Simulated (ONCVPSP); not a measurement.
# Pseudopotential generation for Hg: ONCV, PBE

Do these settings give a usable potential? It is generated, then checked for transferability, scattering, ghosts and hardness.

The numbers are computed with ONCVPSP 4.0.1 (PBE, scalar-relativistic, spin-unpolarised reference atom).

## (1) Starting point

Typed settings, in words:

- element: mercury (Hg, Z = 80)
- type: optimised norm-conserving Vanderbilt (ONCV)
- frozen core: [Kr] 4d10
- valence charge: 34
- reference configuration: 4f14 5s2 5p6 5d10 6s1 (charge +1)
- partial waves: 5s+6s: rc 1.30 bohr, ncon 4, nbas 8, qcut 7.1 1/bohr, 2 projectors; 5p: rc 1.50 bohr, ncon 4, nbas 8, qcut 10.2 1/bohr, 2 projectors, debl 0.8 Ha; 5d: rc 2.15 bohr, ncon 4, nbas 8, qcut 7.8 1/bohr, 3 projectors, debl 2.3 Ha; 4f: rc 0.75 bohr, ncon 4, nbas 9, qcut 25.9 1/bohr, 1 projector
- local potential: polynomial inside 0.70 bohr (lpopt 5, dvloc0 0 Ha)
- core correction: Teter function, fcfact 2.75, rcfact 1.7

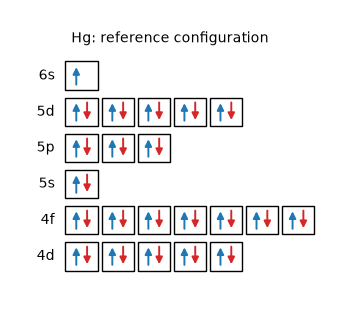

The outer shells as boxes. The arrows follow Hund's rule for the drawing; the calculation itself is spin-unpolarised.

The nodes and maxima of the atom's own shells, from an earlier all-electron run, set the scale for the radii.

All-electron outer shells of the reference configuration (PBE, scalar-relativistic, ld1.x):

```csv
shell,level (eV),outermost node (bohr),outermost maximum (bohr)
4d,-357.78,0.20,0.40
5s,-127.26,0.47,0.82
4f,-104.93,–,0.37
5p,-75.62,0.51,0.93
5d,-18.84,0.55,1.17
6s,-14.71,1.08,2.13
6p,-7.45,1.27,2.87
```

## (2) Generating the potential

Hg.dat

```
# ATOM AND REFERENCE CONFIGURATION
# atsym  z   nc   nv     iexc    psfile
  Hg 80.00    9    5        4      upf
#
#   n    l    f
    1    0    2.00
    2    0    2.00
    2    1    6.00
    3    0    2.00
    3    1    6.00
    3    2   10.00
    4    0    2.00
    4    1    6.00
    4    2   10.00
    4    3   14.00
    5    0    2.00
    5    1    6.00
    5    2   10.00
    6    0    1.00
#
# PSEUDOPOTENTIAL AND OPTIMIZATION
# lmax
    3
#
#   l,   rc,      ep,       ncon, nbas, qcut
    0    1.30    0.00    4    8    7.10
    1    1.50    0.00    4    8   10.20
    2    2.15    0.00    4    8    7.80
    3    0.75    0.00    4    9   25.90
#
# LOCAL POTENTIAL
# lloc, lpopt,  rc(5),   dvloc0
    4    5    0.70    0.00
#
# VANDERBILT-KLEINMAN-BYLANDER PROJECTORs
# l, nproj, debl
    0    2    3.10
    1    2    0.80
    2    3    2.30
    3    1    3.00
#
# MODEL CORE CHARGE
# icmod, fcfact, rcfact
    3    2.75    1.70
#
# LOG DERIVATIVE ANALYSIS
# epsh1, epsh2, depsh
   -6.00    5.00    0.04
#
# OUTPUT GRID
# rlmax, drl
    6.00    0.01
#
# TEST CONFIGURATIONS
# ncnf
    4
# nvcnf
#   n    l    f
    5
    4    3   14.00
    5    0    2.00
    5    1    6.00
    5    2   10.00
    6    0    2.00
#
    5
    4    3   14.00
    5    0    2.00
    5    1    6.00
    5    2   10.00
    6    0    0.00
#
    5
    4    3   14.00
    5    0    2.00
    5    1    6.00
    5    2    9.00
    6    0    0.00
#
    5
    4    3   14.00
    5    0    2.00
    5    1    5.00
    5    2   10.00
    6    0    2.00
#
```

Run with:

```console
oncvpsp.x < Hg.dat > Hg.out
```

What the program wrote to Hg.out (without the consistency checks and plot data):

```text
ONCVPSP  (Optimized Norm-Conservinng Vanderbilt PSeudopotential)
scalar-relativistic version 4.0.1

#   n    l    f        energy (Ha)
    1    0    2.00    -3.0574439E+03
    2    0    2.00    -5.4213923E+02
    2    1    6.00    -4.6745285E+02
    3    0    2.00    -1.2890426E+02
    3    1    6.00    -1.0733094E+02
    3    2   10.00    -8.4660957E+01
    4    0    2.00    -2.8601972E+01
    4    1    6.00    -2.1530851E+01
    4    2   10.00    -1.3148350E+01
    4    3   14.00    -3.8560798E+00
    5    0    2.00    -4.6766331E+00
    5    1    6.00    -2.7791450E+00
    5    2   10.00    -6.9244221E-01
    6    0    1.00    -5.4069072E-01

Reference configufation results
  iterations    23
  all-electron total energy (Ha)   -1.96223187D+04

Begin loop to  construct optimized pseudo wave functions
and semi-local pseudopoentials for all angular momenta

Calculating optimized projector #   1

 for l=   0

    Fraction of norm inside rc  0.905703
    Optimizing pswf for qcut=   7.09 a_B^-1,  ecut=  25.12 Ha
    Residual kinetic energy error=  1.81D-03 Ha

    Energy error per electron        Cutoff
         Ha          eV             Ha
         0.01000     0.27211       20.45
         0.00100     0.02721       36.38
         0.00010     0.00272      101.60
         0.00001     0.00027      138.68

Calculating optimized projector #   2

 for l=   0

    Fraction of norm inside rc  0.053449
    Optimizing pswf for qcut=   7.09 a_B^-1,  ecut=  25.12 Ha
    Residual kinetic energy error=  9.50D-04 Ha

    Energy error per electron        Cutoff
         Ha          eV             Ha
         0.01000     0.27211       18.23
         0.00100     0.02721       25.22
         0.00010     0.00272       63.78
         0.00001     0.00027      121.02

WARNING wellstate: negative energy specified for n= 6 l=  1
WARNING scattering state with energy  0.25000000
WARNING will be used for the first projector

   Wellstate for l =  1  n =  7
     eigenvalue =   0.2500
     asymptotic potential =   0.7500
     half-point radius =  6.3256

Calculating optimized projector #   1

 for l=   1

    Fraction of norm inside rc  0.897524
    Optimizing pswf for qcut=  10.19 a_B^-1,  ecut=  51.90 Ha
    Residual kinetic energy error=  1.54D-07 Ha

    Energy error per electron        Cutoff
         Ha          eV             Ha
         0.01000     0.27211       23.28
         0.00100     0.02721       32.96
         0.00010     0.00272       39.47
         0.00001     0.00027       44.51

Calculating optimized projector #   2

 for l=   1

    Fraction of norm inside rc  0.027965
    Optimizing pswf for qcut=  10.19 a_B^-1,  ecut=  51.90 Ha
    Residual kinetic energy error=  1.20D-07 Ha

    Energy error per electron        Cutoff
         Ha          eV             Ha
         0.01000     0.27211        9.68
         0.00100     0.02721       26.40
         0.00010     0.00272       36.08
         0.00001     0.00027       42.61

   Wellstate for l =  2  n =  7
     eigenvalue =   1.6076
     asymptotic potential =   2.1076
     half-point radius =  3.8995

   Wellstate for l =  2  n =  8
     eigenvalue =   3.9076
     asymptotic potential =   4.4076
     half-point radius =  3.6121

Calculating optimized projector #   1

 for l=   2

    Fraction of norm inside rc  0.875281
    Optimizing pswf for qcut=   7.81 a_B^-1,  ecut=  30.49 Ha
    Residual kinetic energy error=  6.39D-08 Ha

    Energy error per electron        Cutoff
         Ha          eV             Ha
         0.01000     0.27211       15.89
         0.00100     0.02721       19.88
         0.00010     0.00272       23.23
         0.00001     0.00027       25.84

Calculating optimized projector #   2

 for l=   2

    Fraction of norm inside rc  0.157459
    Optimizing pswf for qcut=   7.81 a_B^-1,  ecut=  30.49 Ha
    Residual kinetic energy error=  2.49D-07 Ha

    Energy error per electron        Cutoff
         Ha          eV             Ha
         0.01000     0.27211       15.47
         0.00100     0.02721       19.92
         0.00010     0.00272       23.73
         0.00001     0.00027       26.62

Calculating optimized projector #   3

 for l=   2

    Fraction of norm inside rc  0.146360
    Optimizing pswf for qcut=   7.81 a_B^-1,  ecut=  30.49 Ha
    Residual kinetic energy error=  1.63D-06 Ha

    Energy error per electron        Cutoff
         Ha          eV             Ha
         0.01000     0.27211       17.88
         0.00100     0.02721       21.95
         0.00010     0.00272       25.29
         0.00001     0.00027       28.29

Calculating optimized projector #   1

 for l=   3

    Fraction of norm inside rc  0.890085
    Optimizing pswf for qcut=  25.88 a_B^-1,  ecut= 334.86 Ha
    Residual kinetic energy error=  4.91D-07 Ha

    Energy error per electron        Cutoff
         Ha          eV             Ha
         0.01000     0.27211      237.61
         0.00100     0.02721      268.09
         0.00010     0.00272      292.32
         0.00001     0.00027      311.47

Construct Vanderbilt / Kleinmman-Bylander projectors

B matrix Hermiticity error, ll=   0
   1   2    8.7695E-04

  Orthonormal projector coefficients  3.5485E+01  4.0506E+00

B matrix Hermiticity error, ll=   1
   1   2   -3.5360E-04

  Orthonormal projector coefficients  2.5210E+01  2.2694E+00

B matrix Hermiticity error, ll=   2
   1   2   -2.6819E-04
   1   3    4.5272E-04
   2   3    1.8903E-04

  Orthonormal projector coefficients  2.9935E+01  4.2163E+00 -1.4428E-01

Model core correction analysis
  based on d2Exc/dn_idn_j

d2excae - all-electron derivatives

   -3.154224D-02   -1.117942D-02   -7.554334D-03   -3.208360D-03
   -1.006121D-03
   -1.117932D-02   -3.039550D-02   -2.599101D-02   -1.380450D-02
   -1.949848D-03
   -7.554288D-03   -2.599107D-02   -2.525091D-02   -1.676169D-02
   -2.785438D-03
   -3.208355D-03   -1.380457D-02   -1.676173D-02   -1.818612D-02
   -1.070004D-02
   -1.006119D-03   -1.949760D-03   -2.785096D-03   -1.069926D-02
   -2.809294D-02

d2excps - pseudofunction derivatives with no core correction

   -5.929698D-02   -1.889268D-02   -1.083553D-02   -3.270876D-03
   -1.831415D-03
   -1.889274D-02   -2.881186D-02   -2.584981D-02   -1.403734D-02
   -1.872769D-03
   -1.083554D-02   -2.584986D-02   -2.559105D-02   -1.706007D-02
   -2.834082D-03
   -3.270885D-03   -1.403742D-02   -1.706011D-02   -1.862482D-02
   -1.075119D-02
   -1.831435D-03   -1.872701D-03   -2.833746D-03   -1.075041D-02
   -2.805880D-02

rms 2nd derivative error    6.051065E-03

rmatch, rhocmatch    0.5660   84.6175

Teter function model core charge with specified parameters

d2excps - pseudofunction derivatives with core correction

   -4.296402D-02   -1.305256D-02   -7.671689D-03   -2.471475D-03
   -1.238550D-03
   -1.305257D-02   -2.192205D-02   -2.054801D-02   -1.218480D-02
   -1.417451D-03
   -7.671678D-03   -2.054799D-02   -2.141945D-02   -1.555333D-02
   -2.521396D-03
   -2.471469D-03   -1.218480D-02   -1.555331D-02   -1.808038D-02
   -1.066498D-02
   -1.238552D-03   -1.417348D-03   -2.521056D-03   -1.066421D-02
   -2.801370D-02

rms 2nd derivative error    3.425335E-03

Pseudoatom total energy -618.220041

Diagnostic tests using Vanderbilt-Kleinman-Bylander pseudopotentials
  1 or more projectors used as specified by nproj input data

   l    rcore       rmatch      e in        delta e   norm test  slope test

   0   1.3000096   1.3394807  -4.6766331   0.0000042   1.0003287   1.0003289
   0   1.3000096   1.3394807  -0.5406907   0.0000169   1.0000933   1.0000772

   1   1.5007145   1.5462795  -2.7791450  -0.0000113   1.0001944   1.0002002
   1   1.5007145   1.5462795   0.2500000  -0.0000289   1.0008548   1.0008548

   2   2.1615979   2.2272287  -0.6924422  -0.0000040   1.0001336   1.0001387
   2   2.1615979   2.2272287   1.6075578   0.0000380   1.0001988   1.0001988
   2   2.1615979   2.2272287   3.9075578  -0.0000021   1.0004246   1.0004246

   3   0.7542760   0.7771775  -3.8560798  -0.0000463   0.9999832   1.0000444

 Testing for bound ghosts
   n   l    E NL Schr. Eq   E Basis Diag.   E Cutoff

       0                      -14.569212    156.23  WARNING - GHOST(-)
   1   0       -4.676629       -4.676620    156.23
   2   0       -0.540674       -0.440773    156.23

   2   1       -2.779156       -2.779150    135.05

   3   2       -0.692446       -0.692405     95.09

   4   3       -3.856126       -3.855717    684.83

 Testing for highly-localized positive-energy ghosts
       l    <radius>/rc     E Basis Diag.   E Cutoff

       1        0.664445        1.055207    135.05  WARNING - GHOST(+)

       2        0.697419       27.990963     95.09  WARNING - GHOST(+)

Test configuration 0

   n   l     f        eae           eps        diff
   1   0  2.0000-3057.44386625
   2   0  2.0000 -542.13923203
   2   1  6.0000 -467.45285296
   3   0  2.0000 -128.90426274
   3   1  6.0000 -107.33094002
   3   2 10.0000  -84.66095667
   4   0  2.0000  -28.60197174
   4   1  6.0000  -21.53085126
   4   2 10.0000  -13.14835009
   4   3 14.0000   -3.85607981   -3.85612611   -4.63D-05
   5   0  2.0000   -4.67663312   -4.67662894    4.18D-06
   5   1  6.0000   -2.77914496   -2.77915623   -1.13D-05
   5   2 10.0000   -0.69244221   -0.69244616   -3.95D-06
   6   0  1.0000   -0.54069072   -0.54067380    1.69D-05

    Total energies and differences
      AE_ref= -1.96223187D+04  AE_tst= -1.96223187D+04  dif=  0.00D+00
      PS_ref= -6.18220041D+02  PS_tst= -6.18220041D+02  dif= -2.80D-11
      PSP excitation error=  2.80D-11

Test configuration 1

   n   l     f        eae           eps        diff
   1   0  2.0000-3057.10986604
   2   0  2.0000 -541.80785834
   2   1  6.0000 -467.12143130
   3   0  2.0000 -128.57233851
   3   1  6.0000 -106.99900870
   3   2 10.0000  -84.32924789
   4   0  2.0000  -28.26962435
   4   1  6.0000  -21.19851959
   4   2 10.0000  -12.81610892
   4   3 14.0000   -3.52379465   -3.51962959    4.17D-03
   5   0  2.0000   -4.34312593   -4.34212485    1.00D-03
   5   1  6.0000   -2.44441305   -2.44415866    2.54D-04
   5   2 10.0000   -0.36236400   -0.36237924   -1.52D-05
   6   0  2.0000   -0.25051602   -0.25044657    6.95D-05

    Total energies and differences
      AE_ref= -1.96223187D+04  AE_tst= -1.96227115D+04  dif= -3.93D-01
      PS_ref= -6.18220041D+02  PS_tst= -6.18612909D+02  dif= -3.93D-01
      PSP excitation error=  9.28D-05

Test configuration 2

   n   l     f        eae           eps        diff
   1   0  2.0000-3057.81905312
   2   0  2.0000 -542.51082880
   2   1  6.0000 -467.82452372
   3   0  2.0000 -129.27630691
   3   1  6.0000 -107.70299208
   3   2 10.0000  -85.03275087
   4   0  2.0000  -28.97435392
   4   1  6.0000  -21.90318656
   4   2 10.0000  -13.52053633
   4   3 14.0000   -4.22823572   -4.23393306   -5.70D-03
   5   0  2.0000   -5.04935027   -5.05081400   -1.46D-03
   5   1  6.0000   -3.15256313   -3.15306027   -4.97D-04
   5   2 10.0000   -1.05771192   -1.05778284   -7.09D-05

    Total energies and differences
      AE_ref= -1.96223187D+04  AE_tst= -1.96216214D+04  dif=  6.97D-01
      PS_ref= -6.18220041D+02  PS_tst= -6.17522385D+02  dif=  6.98D-01
      PSP excitation error= -3.18D-04

Test configuration 3

   n   l     f        eae           eps        diff
   1   0  2.0000-3058.38430857
   2   0  2.0000 -543.07789026
   2   1  6.0000 -468.39159278
   3   0  2.0000 -129.84095612
   3   1  6.0000 -108.26762353
   3   2 10.0000  -85.59784889
   4   0  2.0000  -29.53717488
   4   1  6.0000  -22.46585018
   4   2 10.0000  -14.08309019
   4   3 14.0000   -4.79008108   -4.79100032   -9.19D-04
   5   0  2.0000   -5.60160813   -5.60198838   -3.80D-04
   5   1  6.0000   -3.69512929   -3.69521462   -8.53D-05
   5   2  9.0000   -1.56104635   -1.56067591    3.70D-04

    Total energies and differences
      AE_ref= -1.96223187D+04  AE_tst= -1.96203158D+04  dif=  2.00D+00
      PS_ref= -6.18220041D+02  PS_tst= -6.16216616D+02  dif=  2.00D+00
      PSP excitation error= -5.15D-04

Test configuration 4

   n   l     f        eae           eps        diff
   1   0  2.0000-3057.71873909
   2   0  2.0000 -542.39213927
   2   1  6.0000 -467.70750671
   3   0  2.0000 -129.14919795
   3   1  6.0000 -107.57606297
   3   2 10.0000  -84.90564510
   4   0  2.0000  -28.84394673
   4   1  6.0000  -21.77251397
   4   2 10.0000  -13.38897464
   4   3 14.0000   -4.09341499   -4.09873179   -5.32D-03
   5   0  2.0000   -4.87695664   -4.88265793   -5.70D-03
   5   1  5.0000   -2.95952791   -2.96339683   -3.87D-03
   5   2 10.0000   -0.82246041   -0.82204937    4.11D-04
   6   0  2.0000   -0.59143001   -0.59161680   -1.87D-04

    Total energies and differences
      AE_ref= -1.96223187D+04  AE_tst= -1.96200187D+04  dif=  2.30D+00
      PS_ref= -6.18220041D+02  PS_tst= -6.15915227D+02  dif=  2.30D+00
      PSP excitation error= -4.83D-03
```

Run time: 3.9 s. Hardware: 1 thread of Intel Xeon 6975P-C, shared host.

The projector energies used in the p channel were -2.779, 0.250 Ha; the program set a typed value aside.

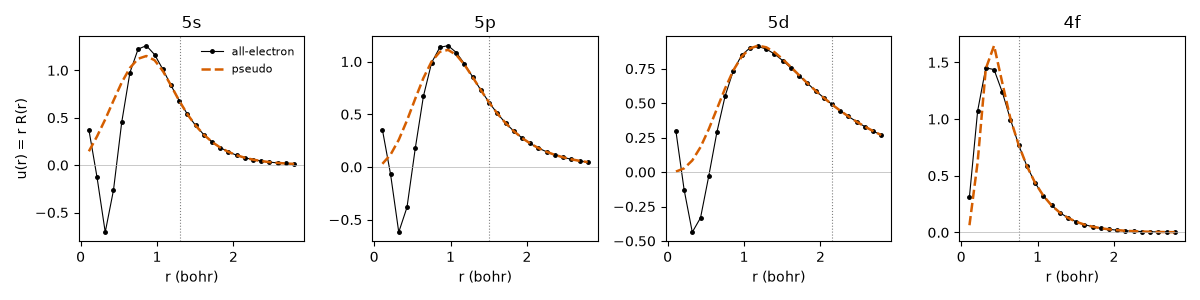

Bound waves of the atom and their pseudo partners (5s, 5p, 5d, 4f), with the matching radii dotted. The curves join 26 sampled radii, too few to resolve the innermost nodes.

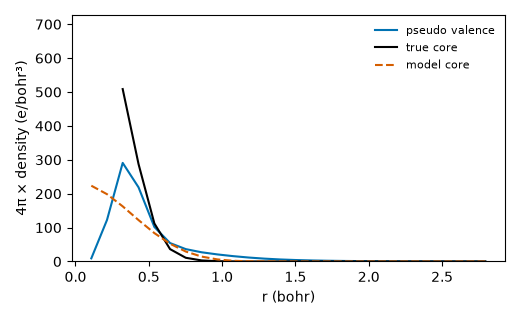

Valence density, true core and model core. The true core is left out near the nucleus, where the program caps it.

## (3) Transferability, from the output's test configurations

Energies count from the reference configuration 4f14 5s2 5p6 5d10 6s1; the error is all-electron less pseudo.

| valence configuration | charge | ΔE all-electron (eV) | error AE − PS (meV) |
| --- | --- | --- | --- |
| 4f14 5s2 5p6 5d10 6s2 | 0 | -10.688 | +2.5 |
| 4f14 5s2 5p6 5d10 6s0 | +2 | 18.976 | -8.7 |
| 4f14 5s2 5p6 5d9 6s0 | +3 | 54.502 | -14 |
| 4f14 5s2 5p5 5d10 6s2 | +1 | 62.586 | -131 |

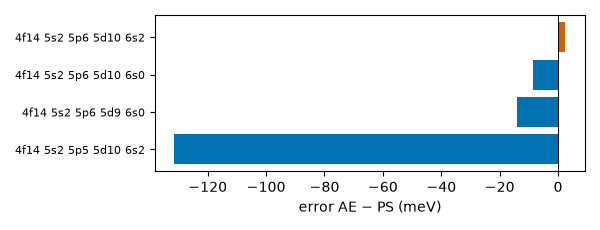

Error of the potential in each test configuration.

## (4) Does it scatter like the atom?

Taken from the files of the generation run. The phase is arctan(r·R′/R) of the radial function R, unwrapped, with energies in Ha. A pole is an energy at which the radial function vanishes at the test radius. The pseudo phase is shifted by a multiple of π to meet the all-electron one at the reference energy. Levels narrower than the energy grid can be missing from the poles. The last column is the largest difference on the grid between −0.5 and +0.5 Ha.

| channel | radius (bohr) | reference (Ha) | poles AE | poles PS | window around the reference with phases within 0.05 rad (Ha) | largest difference near zero (rad) |
| --- | --- | --- | --- | --- | --- | --- |
| s | 1.32 | -0.54 | -3.45 | -3.46 | the whole range | 0.000 |
| p | 1.52 | -2.78 | -1.91 | -1.91, 1.07 | below 1.0 | 0.000 |
| d | 2.19 | -0.69 | -0.36, 4.40 | -0.36, 4.40 | the whole range | 0.000 |
| f | 0.76 | -3.86 | -1.71 | -1.64 | below 3.1 | 0.019 |

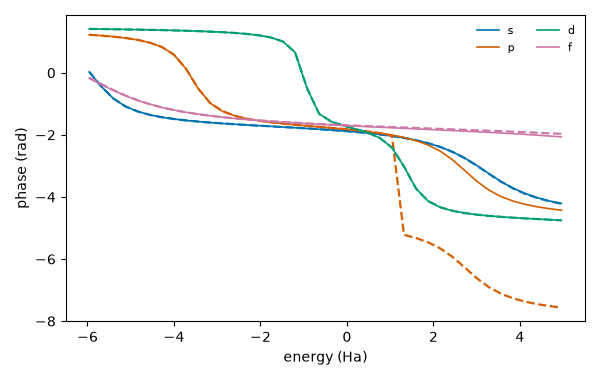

All-electron (solid) and pseudo (dashed) phases against energy.

## (5) Plane-wave cutoff and ghosts

From the same output: the cutoffs (Ha) at which the residual kinetic energy of the hardest occupied pseudo-wave falls to 1 and 0.1 mHa per electron are 268 Ha and 292 Ha.

The program's own ghost test: GHOST(-) flagged for s at -396.4 eV; GHOST(+) flagged for p at 28.7 eV, d at 761.7 eV.

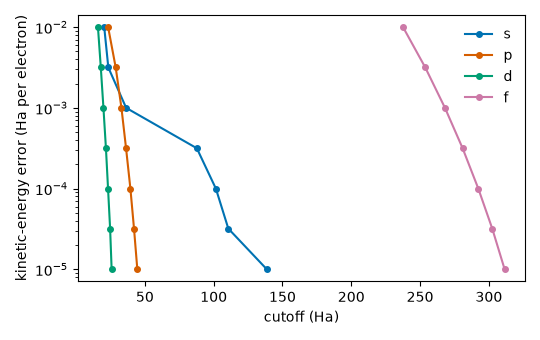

Convergence profile of the first projector's wave in each channel.

## (6) Results

```
                                                quantity                                value
  cutoffs for 1 and 0.1 mHa per electron, occupied waves                    268 Ha and 292 Ha
                                            bound ghosts                      s at -396.45 eV
                                          GHOST(+) flags              p at 29 eV, d at 762 eV
                            largest test error (AE − PS)  -131 meV, for 4f14 5s2 5p5 5d10 6s2
largest phase difference near zero energy, channels read                            0.019 rad
 rms error of d²Exc/dn², without and with the model core                    6.05 and 3.43 mHa
                 projector energies reset by the program                  p: -2.779, 0.250 Ha
```

What this shows: It has a bound ghost (s), a state that the atom doesn't have, and that rules the file out. By total energies transferability is fair for so large an energy: the largest error is 131 meV on 62.6 eV, for 4f14 5s2 5p5 5d10 6s2. That test lies far up in energy; among those under 40 eV, nearer to bonding, the largest error is 8.7 meV. The potential is very hard: the looser tolerance needs 268 Ha. At the looser tolerance the 4f wave is the slowest; 5s needs 36 Ha. Near zero energy the phases of the channels with partial waves agree within 0.019 rad. The program also flags highly localised states, GHOST(+) (p, d). These are tests on the free atom; a crystal test is still owed.
